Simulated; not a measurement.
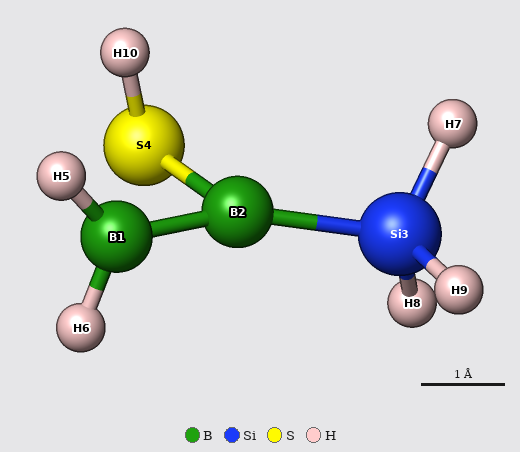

**Figure 1.** The input geometry (ball-and-stick view, seen at a tilt; atoms are numbered from 1 in the order of the input). Bond lengths as drawn: B–B 1.61 Å, B–H 1.21 Å, B–S 1.93 Å, B–Si 2.01 Å, H–S 1.35 Å and H–Si 1.50 Å.

**Run report: B2SiH6S, molecular dynamics (part 1 of 4)**

System: B2SiH6S.
Method: RKS PBE0-D4/cc-pVDZ.

It belongs to a series of runs on one base structure; here: dynamics from the highest image of the converged band. Figures and captions count atoms from 1; the log counts them from 0 in places.

**Input file**
```yaml
crystal:
  periodic: [false, false, false]
  atoms:
    - { symbol: B, position_ang: [-1.106352, 1.196143, -0.748277] }
    - { symbol: B, position_ang: [-0.105885, 0.165967, -0.020648] }
    - { symbol: Si, position_ang: [0.548167, -1.093874, 1.395793] }
    - { symbol: S, position_ang: [0.40055, -0.070919, -1.873082] }
    - { symbol: H, position_ang: [-0.878169, 2.339828, -1.05598] }
    - { symbol: H, position_ang: [-2.206044, 0.734574, -0.97773] }
    - { symbol: H, position_ang: [2.048744, -1.05867, 1.424481] }
    - { symbol: H, position_ang: [0.122843, -2.48115, 1.004188] }
    - { symbol: H, position_ang: [0.025017, -0.787587, 2.765152] }
    - { symbol: H, position_ang: [1.151138, 1.055687, -1.913907] }
basis:
  gaussian: { orbitals: cc-pVDZ }
hamiltonian:
  xc: pbe0
  dispersion: d4
md:
  timestep: 0.5
  n_steps: 200
  ensemble: nve
  temperature: 100.0
  initial_velocities: maxwell_boltzmann
  seed: 4591
```

Run on 2 threads of Intel Xeon (Sapphire Rapids), 16 GiB of memory available, shared host.

Run as:
```bash
dft run input.yaml --threads 2 --pin off --max-ram 3072MiB --backend cpu --events-out ev --progress --plain --runs-dir out
```

**The program's output**
```
Engine: dft, x86_64-unknown-linux-gnu
Functional definition: PBE0
  parameter a = 0.25
  parameter kappa = 0.804
  parameter beta = 0.06672455060314922
  exchange = (1 - a)*pbe_x(kappa = kappa, mu = beta*pi^2/3) + a*exact_x
  correlation = pbe_c(beta = beta)
1029 factors; integrals over basis functions are off by at most 4.4e-4 eV
mean field evaluation 1: about -20150.4219 eV, gradient 2.6e1 eV
mean field evaluation 2: about -20150.0383 eV, gradient 2.8e1 eV
mean field evaluation 4: about -20152.8429 eV, gradient 1.4e0 eV
mean field evaluation 8: about -20152.8909 eV, gradient 2.6e-2 eV
mean field -20152.89085674 eV, -740.6050788652 hartree, gradient 2.7e-5 eV, S^2 0.000000; 0 other end points of the search recorded, 0 dependent functions left out
the calculation of the forces begins
reference -20152.89088712 eV, -740.6050799814 hartree; 23, 23 occupied and 71, 71 virtual orbitals, 1029 factors
md step     0: t =     0.00 fs  T =   100.0 K  F+E_penalty+E_count = -20153.07972068 eV  E_kin = 0.103408 eV  conserved = -20152.97631268 eV  (26 SCF iters)
these checks for a lower state are left out or cut short: starts, cluster_reference, orbital_swaps, neighbouring_geometries, increment
1029 factors; integrals over basis functions are off by at most 4.3e-4 eV
mean field evaluation 16: about -20152.8482 eV, gradient 3.3e-1 eV
mean field -20152.89021338 eV, -740.6050552221 hartree, gradient 2.6e-5 eV, S^2 0.000000; 0 other end points of the search recorded, 0 dependent functions left out
the calculation of the forces begins
reference -20152.89024375 eV, -740.6050563382 hartree; 23, 23 occupied and 71, 71 virtual orbitals, 1029 factors
md step     1: t =     0.50 fs  T =    99.3 K  F+E_penalty+E_count = -20153.07903812 eV  E_kin = 0.102731 eV  conserved = -20152.97630744 eV  (24 SCF iters)
[... from here on the SCF iterations and repeated set-up lines of each step are left out, up to the last step ...]
md step     2: t =     1.00 fs  T =    97.7 K  F+E_penalty+E_count = -20153.07727862 eV  E_kin = 0.100983 eV  conserved = -20152.97629581 eV  (24 SCF iters)
md step     3: t =     1.50 fs  T =    95.1 K  F+E_penalty+E_count = -20153.07462093 eV  E_kin = 0.098341 eV  conserved = -20152.97627999 eV  (24 SCF iters)
md step     4: t =     2.00 fs  T =    91.9 K  F+E_penalty+E_count = -20153.07131109 eV  E_kin = 0.095048 eV  conserved = -20152.97626281 eV  (24 SCF iters)
md step     5: t =     2.50 fs  T =    88.4 K  F+E_penalty+E_count = -20153.06761722 eV  E_kin = 0.091370 eV  conserved = -20152.97624733 eV  (24 SCF iters)
md step     6: t =     3.00 fs  T =    84.7 K  F+E_penalty+E_count = -20153.06378184 eV  E_kin = 0.087546 eV  conserved = -20152.97623596 eV  (24 SCF iters)
md step     7: t =     3.50 fs  T =    81.0 K  F+E_penalty+E_count = -20153.05998435 eV  E_kin = 0.083754 eV  conserved = -20152.97622987 eV  (24 SCF iters)
md step     8: t =     4.00 fs  T =    77.5 K  F+E_penalty+E_count = -20153.05632237 eV  E_kin = 0.080094 eV  conserved = -20152.97622880 eV  (24 SCF iters)
md step     9: t =     4.50 fs  T =    74.1 K  F+E_penalty+E_count = -20153.05281569 eV  E_kin = 0.076585 eV  conserved = -20152.97623118 eV  (24 SCF iters)
md step    10: t =     5.00 fs  T =    70.8 K  F+E_penalty+E_count = -20153.04943024 eV  E_kin = 0.073195 eV  conserved = -20152.97623480 eV  (24 SCF iters)
md step    11: t =     5.50 fs  T =    67.6 K  F+E_penalty+E_count = -20153.04611339 eV  E_kin = 0.069876 eV  conserved = -20152.97623721 eV  (24 SCF iters)
md step    12: t =     6.00 fs  T =    64.4 K  F+E_penalty+E_count = -20153.04283122 eV  E_kin = 0.066595 eV  conserved = -20152.97623660 eV  (24 SCF iters)
md step    13: t =     6.50 fs  T =    61.3 K  F+E_penalty+E_count = -20153.03959721 eV  E_kin = 0.063365 eV  conserved = -20152.97623208 eV  (25 SCF iters)
md step    14: t =     7.00 fs  T =    58.3 K  F+E_penalty+E_count = -20153.03648649 eV  E_kin = 0.060263 eV  conserved = -20152.97622381 eV  (25 SCF iters)
md step    15: t =     7.50 fs  T =    55.5 K  F+E_penalty+E_count = -20153.03363311 eV  E_kin = 0.057420 eV  conserved = -20152.97621293 eV  (25 SCF iters)
md step    16: t =     8.00 fs  T =    53.2 K  F+E_penalty+E_count = -20153.03121220 eV  E_kin = 0.055011 eV  conserved = -20152.97620121 eV  (25 SCF iters)
md step    17: t =     8.50 fs  T =    51.5 K  F+E_penalty+E_count = -20153.02941161 eV  E_kin = 0.053221 eV  conserved = -20152.97619072 eV  (24 SCF iters)
md step    18: t =     9.00 fs  T =    50.5 K  F+E_penalty+E_count = -20153.02839927 eV  E_kin = 0.052216 eV  conserved = -20152.97618329 eV  (24 SCF iters)
md step    19: t =     9.50 fs  T =    50.4 K  F+E_penalty+E_count = -20153.02829315 eV  E_kin = 0.052113 eV  conserved = -20152.97618024 eV  (25 SCF iters)
md step    20: t =    10.00 fs  T =    51.2 K  F+E_penalty+E_count = -20153.02913990 eV  E_kin = 0.052958 eV  conserved = -20152.97618226 eV  (25 SCF iters)
md step    21: t =    10.50 fs  T =    52.9 K  F+E_penalty+E_count = -20153.03090564 eV  E_kin = 0.054717 eV  conserved = -20152.97618890 eV  (28 SCF iters)
md step    22: t =    11.00 fs  T =    55.4 K  F+E_penalty+E_count = -20153.03348192 eV  E_kin = 0.057283 eV  conserved = -20152.97619898 eV  (25 SCF iters)
md step    23: t =    11.50 fs  T =    58.5 K  F+E_penalty+E_count = -20153.03670473 eV  E_kin = 0.060494 eV  conserved = -20152.97621071 eV  (25 SCF iters)
md step    24: t =    12.00 fs  T =    62.0 K  F+E_penalty+E_count = -20153.04038281 eV  E_kin = 0.064161 eV  conserved = -20152.97622213 eV  (25 SCF iters)
md step    25: t =    12.50 fs  T =    65.9 K  F+E_penalty+E_count = -20153.04432869 eV  E_kin = 0.068097 eV  conserved = -20152.97623157 eV  (25 SCF iters)
md step    26: t =    13.00 fs  T =    69.8 K  F+E_penalty+E_count = -20153.04838545 eV  E_kin = 0.072147 eV  conserved = -20152.97623805 eV  (25 SCF iters)
md step    27: t =    13.50 fs  T =    73.7 K  F+E_penalty+E_count = -20153.05244270 eV  E_kin = 0.076201 eV  conserved = -20152.97624147 eV  (25 SCF iters)
md step    28: t =    14.00 fs  T =    77.6 K  F+E_penalty+E_count = -20153.05643858 eV  E_kin = 0.080196 eV  conserved = -20152.97624262 eV  (25 SCF iters)
md step    29: t =    14.50 fs  T =    81.3 K  F+E_penalty+E_count = -20153.06034837 eV  E_kin = 0.084106 eV  conserved = -20152.97624278 eV  (25 SCF iters)
md step    30: t =    15.00 fs  T =    85.0 K  F+E_penalty+E_count = -20153.06416465 eV  E_kin = 0.087921 eV  conserved = -20152.97624345 eV  (25 SCF iters)
md step    31: t =    15.50 fs  T =    88.6 K  F+E_penalty+E_count = -20153.06787572 eV  E_kin = 0.091630 eV  conserved = -20152.97624559 eV  (25 SCF iters)
md step    32: t =    16.00 fs  T =    92.1 K  F+E_penalty+E_count = -20153.07145021 eV  E_kin = 0.095201 eV  conserved = -20152.97624954 eV  (25 SCF iters)
md step    33: t =    16.50 fs  T =    95.3 K  F+E_penalty+E_count = -20153.07483219 eV  E_kin = 0.098577 eV  conserved = -20152.97625487 eV  (25 SCF iters)
md step    34: t =    17.00 fs  T =    98.3 K  F+E_penalty+E_count = -20153.07794763 eV  E_kin = 0.101687 eV  conserved = -20152.97626054 eV  (25 SCF iters)
md step    35: t =    17.50 fs  T =   101.0 K  F+E_penalty+E_count = -20153.08071942 eV  E_kin = 0.104454 eV  conserved = -20152.97626544 eV  (25 SCF iters)
md step    36: t =    18.00 fs  T =   103.3 K  F+E_penalty+E_count = -20153.08308486 eV  E_kin = 0.106816 eV  conserved = -20152.97626858 eV  (25 SCF iters)
md step    37: t =    18.50 fs  T =   105.2 K  F+E_penalty+E_count = -20153.08501048 eV  E_kin = 0.108741 eV  conserved = -20152.97626938 eV  (25 SCF iters)
md step    38: t =    19.00 fs  T =   106.6 K  F+E_penalty+E_count = -20153.08650007 eV  E_kin = 0.110232 eV  conserved = -20152.97626770 eV  (25 SCF iters)
md step    39: t =    19.50 fs  T =   107.7 K  F+E_penalty+E_count = -20153.08759488 eV  E_kin = 0.111331 eV  conserved = -20152.97626423 eV  (25 SCF iters)
md step    40: t =    20.00 fs  T =   108.4 K  F+E_penalty+E_count = -20153.08836518 eV  E_kin = 0.112106 eV  conserved = -20152.97625962 eV  (24 SCF iters)
md step    41: t =    20.50 fs  T =   108.9 K  F+E_penalty+E_count = -20153.08889786 eV  E_kin = 0.112643 eV  conserved = -20152.97625477 eV  (25 SCF iters)
md step    42: t =    21.00 fs  T =   109.3 K  F+E_penalty+E_count = -20153.08928122 eV  E_kin = 0.113031 eV  conserved = -20152.97625054 eV  (25 SCF iters)
md step    43: t =    21.50 fs  T =   109.6 K  F+E_penalty+E_count = -20153.08959048 eV  E_kin = 0.113343 eV  conserved = -20152.97624760 eV  (25 SCF iters)
md step    44: t =    22.00 fs  T =   109.9 K  F+E_penalty+E_count = -20153.08987678 eV  E_kin = 0.113631 eV  conserved = -20152.97624627 eV  (27 SCF iters)
md step    45: t =    22.50 fs  T =   110.2 K  F+E_penalty+E_count = -20153.09016175 eV  E_kin = 0.113915 eV  conserved = -20152.97624661 eV  (25 SCF iters)
md step    46: t =    23.00 fs  T =   110.4 K  F+E_penalty+E_count = -20153.09043852 eV  E_kin = 0.114191 eV  conserved = -20152.97624784 eV  (25 SCF iters)
md step    47: t =    23.50 fs  T =   110.7 K  F+E_penalty+E_count = -20153.09068084 eV  E_kin = 0.114432 eV  conserved = -20152.97624924 eV  (25 SCF iters)
md step    48: t =    24.00 fs  T =   110.8 K  F+E_penalty+E_count = -20153.09085670 eV  E_kin = 0.114607 eV  conserved = -20152.97624980 eV  (25 SCF iters)
md step    49: t =    24.50 fs  T =   110.9 K  F+E_penalty+E_count = -20153.09094493 eV  E_kin = 0.114696 eV  conserved = -20152.97624864 eV  (25 SCF iters)
md step    50: t =    25.00 fs  T =   110.9 K  F+E_penalty+E_count = -20153.09094969 eV  E_kin = 0.114704 eV  conserved = -20152.97624534 eV  (24 SCF iters)
md step    51: t =    25.50 fs  T =   110.9 K  F+E_penalty+E_count = -20153.09090803 eV  E_kin = 0.114668 eV  conserved = -20152.97624012 eV  (25 SCF iters)
md step    52: t =    26.00 fs  T =   110.9 K  F+E_penalty+E_count = -20153.09088725 eV  E_kin = 0.114653 eV  conserved = -20152.97623392 eV  (25 SCF iters)
md step    53: t =    26.50 fs  T =   111.0 K  F+E_penalty+E_count = -20153.09097121 eV  E_kin = 0.114743 eV  conserved = -20152.97622823 eV  (25 SCF iters)
md step    54: t =    27.00 fs  T =   111.2 K  F+E_penalty+E_count = -20153.09123827 eV  E_kin = 0.115014 eV  conserved = -20152.97622462 eV  (25 SCF iters)
md step    55: t =    27.50 fs  T =   111.7 K  F+E_penalty+E_count = -20153.09173719 eV  E_kin = 0.115513 eV  conserved = -20152.97622444 eV  (25 SCF iters)
md step    56: t =    28.00 fs  T =   112.4 K  F+E_penalty+E_count = -20153.09246792 eV  E_kin = 0.116240 eV  conserved = -20152.97622812 eV  (25 SCF iters)
md step    57: t =    28.50 fs  T =   113.3 K  F+E_penalty+E_count = -20153.09337466 eV  E_kin = 0.117140 eV  conserved = -20152.97623512 eV  (25 SCF iters)
md step    58: t =    29.00 fs  T =   114.2 K  F+E_penalty+E_count = -20153.09435408 eV  E_kin = 0.118110 eV  conserved = -20152.97624401 eV  (25 SCF iters)
md step    59: t =    29.50 fs  T =   115.1 K  F+E_penalty+E_count = -20153.09527743 eV  E_kin = 0.119025 eV  conserved = -20152.97625277 eV  (25 SCF iters)
md step    60: t =    30.00 fs  T =   115.8 K  F+E_penalty+E_count = -20153.09602095 eV  E_kin = 0.119762 eV  conserved = -20152.97625939 eV  (25 SCF iters)
md step    61: t =    30.50 fs  T =   116.3 K  F+E_penalty+E_count = -20153.09649624 eV  E_kin = 0.120234 eV  conserved = -20152.97626246 eV  (25 SCF iters)
md step    62: t =    31.00 fs  T =   116.4 K  F+E_penalty+E_count = -20153.09667210 eV  E_kin = 0.120411 eV  conserved = -20152.97626122 eV  (25 SCF iters)
md step    63: t =    31.50 fs  T =   116.4 K  F+E_penalty+E_count = -20153.09658316 eV  E_kin = 0.120327 eV  conserved = -20152.97625626 eV  (25 SCF iters)
md step    64: t =    32.00 fs  T =   116.1 K  F+E_penalty+E_count = -20153.09632172 eV  E_kin = 0.120073 eV  conserved = -20152.97624887 eV  (25 SCF iters)
md step    65: t =    32.50 fs  T =   115.8 K  F+E_penalty+E_count = -20153.09601653 eV  E_kin = 0.119776 eV  conserved = -20152.97624092 eV  (25 SCF iters)
md step    66: t =    33.00 fs  T =   115.6 K  F+E_penalty+E_count = -20153.09580263 eV  E_kin = 0.119568 eV  conserved = -20152.97623443 eV  (28 SCF iters)
md step    67: t =    33.50 fs  T =   115.6 K  F+E_penalty+E_count = -20153.09578943 eV  E_kin = 0.119558 eV  conserved = -20152.97623105 eV  (25 SCF iters)
md step    68: t =    34.00 fs  T =   115.9 K  F+E_penalty+E_count = -20153.09603403 eV  E_kin = 0.119802 eV  conserved = -20152.97623197 eV  (25 SCF iters)
md step    69: t =    34.50 fs  T =   116.3 K  F+E_penalty+E_count = -20153.09652458 eV  E_kin = 0.120288 eV  conserved = -20152.97623708 eV  (24 SCF iters)
md step    70: t =    35.00 fs  T =   116.9 K  F+E_penalty+E_count = -20153.09717916 eV  E_kin = 0.120933 eV  conserved = -20152.97624569 eV  (25 SCF iters)
md step    71: t =    35.50 fs  T =   117.6 K  F+E_penalty+E_count = -20153.09785865 eV  E_kin = 0.121602 eV  conserved = -20152.97625617 eV  (25 SCF iters)
md step    72: t =    36.00 fs  T =   118.1 K  F+E_penalty+E_count = -20153.09839316 eV  E_kin = 0.122127 eV  conserved = -20152.97626634 eV  (25 SCF iters)
md step    73: t =    36.50 fs  T =   118.3 K  F+E_penalty+E_count = -20153.09861655 eV  E_kin = 0.122343 eV  conserved = -20152.97627388 eV  (24 SCF iters)
md step    74: t =    37.00 fs  T =   118.1 K  F+E_penalty+E_count = -20153.09840268 eV  E_kin = 0.122126 eV  conserved = -20152.97627711 eV  (25 SCF iters)
md step    75: t =    37.50 fs  T =   117.4 K  F+E_penalty+E_count = -20153.09769467 eV  E_kin = 0.121420 eV  conserved = -20152.97627494 eV  (25 SCF iters)
md step    76: t =    38.00 fs  T =   116.3 K  F+E_penalty+E_count = -20153.09652157 eV  E_kin = 0.120254 eV  conserved = -20152.97626749 eV  (25 SCF iters)
md step    77: t =    38.50 fs  T =   114.8 K  F+E_penalty+E_count = -20153.09499685 eV  E_kin = 0.118741 eV  conserved = -20152.97625603 eV  (25 SCF iters)
md step    78: t =    39.00 fs  T =   113.2 K  F+E_penalty+E_count = -20153.09329832 eV  E_kin = 0.117056 eV  conserved = -20152.97624278 eV  (25 SCF iters)
md step    79: t =    39.50 fs  T =   111.6 K  F+E_penalty+E_count = -20153.09163344 eV  E_kin = 0.115403 eV  conserved = -20152.97623038 eV  (25 SCF iters)
md step    80: t =    40.00 fs  T =   110.2 K  F+E_penalty+E_count = -20153.09019786 eV  E_kin = 0.113977 eV  conserved = -20152.97622127 eV  (24 SCF iters)
md step    81: t =    40.50 fs  T =   109.2 K  F+E_penalty+E_count = -20153.08913725 eV  E_kin = 0.112920 eV  conserved = -20152.97621702 eV  (24 SCF iters)
md step    82: t =    41.00 fs  T =   108.6 K  F+E_penalty+E_count = -20153.08852181 eV  E_kin = 0.112304 eV  conserved = -20152.97621809 eV  (24 SCF iters)
md step    83: t =    41.50 fs  T =   108.4 K  F+E_penalty+E_count = -20153.08833910 eV  E_kin = 0.112115 eV  conserved = -20152.97622362 eV  (24 SCF iters)
md step    84: t =    42.00 fs  T =   108.6 K  F+E_penalty+E_count = -20153.08850624 eV  E_kin = 0.112274 eV  conserved = -20152.97623197 eV  (24 SCF iters)
md step    85: t =    42.50 fs  T =   108.9 K  F+E_penalty+E_count = -20153.08889632 eV  E_kin = 0.112656 eV  conserved = -20152.97624078 eV  (24 SCF iters)
md step    86: t =    43.00 fs  T =   109.4 K  F+E_penalty+E_count = -20153.08937311 eV  E_kin = 0.113125 eV  conserved = -20152.97624823 eV  (23 SCF iters)
md step    87: t =    43.50 fs  T =   109.8 K  F+E_penalty+E_count = -20153.08982302 eV  E_kin = 0.113570 eV  conserved = -20152.97625278 eV  (23 SCF iters)
md step    88: t =    44.00 fs  T =   110.2 K  F+E_penalty+E_count = -20153.09017937 eV  E_kin = 0.113926 eV  conserved = -20152.97625343 eV  (24 SCF iters)
md step    89: t =    44.50 fs  T =   110.4 K  F+E_penalty+E_count = -20153.09043480 eV  E_kin = 0.114184 eV  conserved = -20152.97625045 eV  (28 SCF iters)
md step    90: t =    45.00 fs  T =   110.6 K  F+E_penalty+E_count = -20153.09063891 eV  E_kin = 0.114394 eV  conserved = -20152.97624469 eV  (23 SCF iters)
md step    91: t =    45.50 fs  T =   110.9 K  F+E_penalty+E_count = -20153.09088452 eV  E_kin = 0.114647 eV  conserved = -20152.97623757 eV  (24 SCF iters)
md step    92: t =    46.00 fs  T =   111.3 K  F+E_penalty+E_count = -20153.09128544 eV  E_kin = 0.115055 eV  conserved = -20152.97623075 eV  (24 SCF iters)
md step    93: t =    46.50 fs  T =   111.9 K  F+E_penalty+E_count = -20153.09195013 eV  E_kin = 0.115724 eV  conserved = -20152.97622581 eV  (24 SCF iters)
md step    94: t =    47.00 fs  T =   112.9 K  F+E_penalty+E_count = -20153.09295663 eV  E_kin = 0.116733 eV  conserved = -20152.97622397 eV  (24 SCF iters)
md step    95: t =    47.50 fs  T =   114.2 K  F+E_penalty+E_count = -20153.09433320 eV  E_kin = 0.118107 eV  conserved = -20152.97622587 eV  (24 SCF iters)
md step    96: t =    48.00 fs  T =   115.9 K  F+E_penalty+E_count = -20153.09604866 eV  E_kin = 0.119817 eV  conserved = -20152.97623136 eV  (24 SCF iters)
md step    97: t =    48.50 fs  T =   117.8 K  F+E_penalty+E_count = -20153.09801502 eV  E_kin = 0.121775 eV  conserved = -20152.97623955 eV  (24 SCF iters)
md step    98: t =    49.00 fs  T =   119.8 K  F+E_penalty+E_count = -20153.10010200 eV  E_kin = 0.123853 eV  conserved = -20152.97624891 eV  (24 SCF iters)
md step    99: t =    49.50 fs  T =   121.8 K  F+E_penalty+E_count = -20153.10216088 eV  E_kin = 0.125903 eV  conserved = -20152.97625769 eV  (24 SCF iters)
md step   100: t =    50.00 fs  T =   123.6 K  F+E_penalty+E_count = -20153.10405252 eV  E_kin = 0.127788 eV  conserved = -20152.97626429 eV  (24 SCF iters)
md step   101: t =    50.50 fs  T =   125.1 K  F+E_penalty+E_count = -20153.10567246 eV  E_kin = 0.129405 eV  conserved = -20152.97626764 eV  (24 SCF iters)
md step   102: t =    51.00 fs  T =   126.4 K  F+E_penalty+E_count = -20153.10696727 eV  E_kin = 0.130700 eV  conserved = -20152.97626756 eV  (23 SCF iters)
md step   103: t =    51.50 fs  T =   127.3 K  F+E_penalty+E_count = -20153.10793741 eV  E_kin = 0.131673 eV  conserved = -20152.97626475 eV  (23 SCF iters)
md step   104: t =    52.00 fs  T =   128.0 K  F+E_penalty+E_count = -20153.10862638 eV  E_kin = 0.132366 eV  conserved = -20152.97626056 eV  (23 SCF iters)
md step   105: t =    52.50 fs  T =   128.5 K  F+E_penalty+E_count = -20153.10909994 eV  E_kin = 0.132843 eV  conserved = -20152.97625658 eV  (25 SCF iters)
md step   106: t =    53.00 fs  T =   128.8 K  F+E_penalty+E_count = -20153.10942171 eV  E_kin = 0.133168 eV  conserved = -20152.97625407 eV  (25 SCF iters)
```

The PBE0-D4/cc-pVDZ dynamics run behind this (10 atoms in its input) took 6.6 min of wall time on 2 threads of Intel Xeon Platinum 8488C (Sapphire Rapids). The machine was shared with other jobs. The program was a development build.
